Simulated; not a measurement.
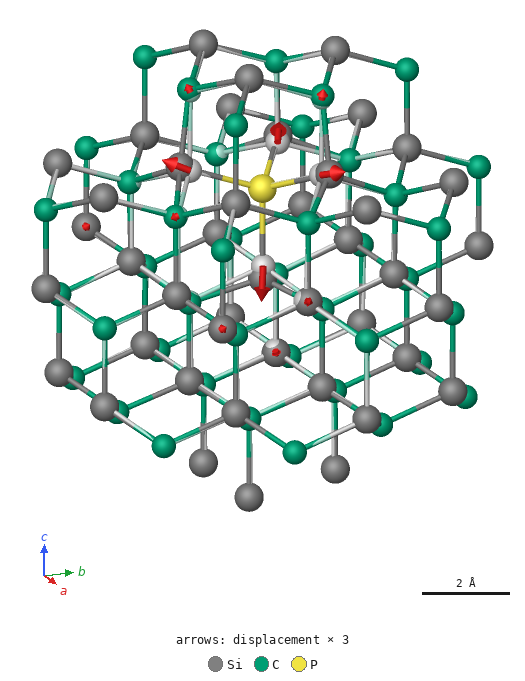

This is a relaxation of a defect cell of composition Si48C47P (cell charge +1). The starting structure is drawn faded, the final one solid; red arrows show the displacements, magnified 3 times.

A ball-and-stick model of the atoms within 5.8 Å of the atom that moves most (axes of the cell of the calculation (origin shifted)), seen slightly off an axis.

Theory: DFT, PBEsol, PAW, plane waves. (plane-wave cutoff 420 eV; k-point mesh 1 × 1 × 1; mesh shifted by (0.25, 0.25, 0.25); no spin polarisation; atoms relaxed in a fixed cell; force threshold 0.03 eV/Å; at most 80 steps)

Describe the change and its energy.

The largest move is that of a Si atom, 0.28 Å along −c. By element the largest moves are Si 0.28 Å, C 0.09 Å, P 0.05 Å. The cell stays as it was. Near-neighbour distances that change, for instance: Si–Si 3.060 → 3.512 Å, Si–Si 3.090 → 3.519 Å, Si–Si 3.057 → 3.483 Å, P–Si 1.846 → 2.141 Å. Bond angles that change, for instance: C–Si–P 112.1° → 103.3°, C–Si–P 110.4° → 102.1°, Si–C–Si 110.8° → 102.6°. After 4 geometry steps the energy has fallen by 6.054 eV per cell of the calculation. The largest force component goes from 10 to 0.0074 eV/Å.

Limits of the set-up: the cell is charged, on a uniform background, and energies carry no finite-size correction.

Time and hardware: the PBEsol relaxation behind this (96 atoms in its input) needed 57 s of wall time on 7 threads of Arm Neoverse V2. Command: `dft run in.yaml --threads 7 --pin off --max-ram 13300MiB --runs-dir r --events-out ev --progress --plain`. The host was shared, so the time is rough. The program was a development build.
